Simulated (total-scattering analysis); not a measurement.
# Which pairs make the peaks of G(r)? The case of liquid Cu₈₁Zr₁₉

Liquid Cu₈₁Zr₁₉ at 1850 K, in a periodic box of 900 atoms; classical molecular dynamics, Finnis-Sinclair Cu-Zr potential (Mendelev, file CuZr_mm.eam.fs of the LAMMPS distribution). The density is 7.31 g/cm³. All curves are averages over 8.0 ps. How it was made: 900 atoms placed at random at 7.39 g/cm³, melted at 2870 K for 8 ps, cooled at 200 K/ps. Whether it lies above its melting point isn't tested.

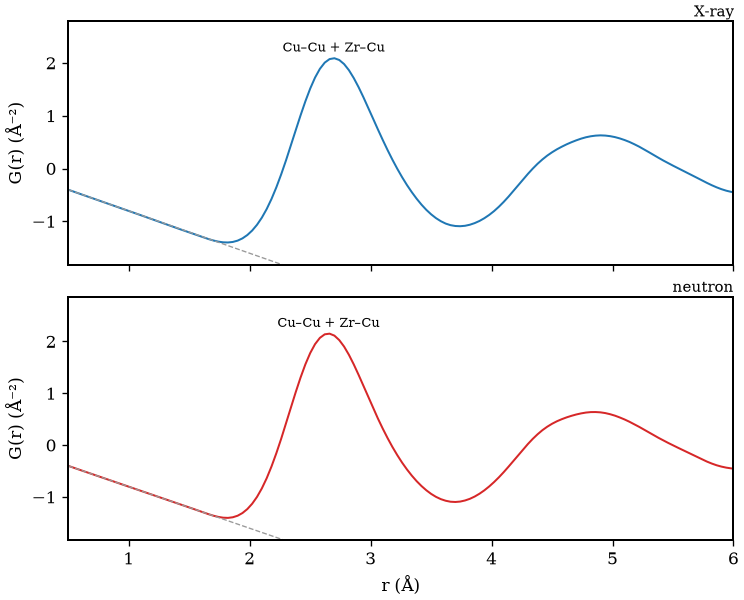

In the X-ray curve the peak at 2.69 Å comes mainly from Cu–Cu and Zr–Cu pairs together. In the neutron curve the peak at 2.65 Å comes mainly from Cu–Cu and Zr–Cu pairs together. X-rays bring out Zr–Cu (37 % of their weight at Q = 0, 30 % for neutrons), neutrons Cu–Cu (67 % against 56 %). At small r no two atoms meet, and G(r) follows −4πρ₀r (dashed) with ρ₀ = 0.0639 atoms per Å³. Measured curves are checked by that slope. The curves include the broadening of a measurement up to Q = 18 Å⁻¹ with a Lorch window.

Unless a measurement is named, the values are calculated.

Run time: 33 s on 1 thread of Intel Xeon 6975P-C (Granite Rapids), shared host (LAMMPS, dynamics of 14140 steps in all, Zr29Cu121, 900 atoms).
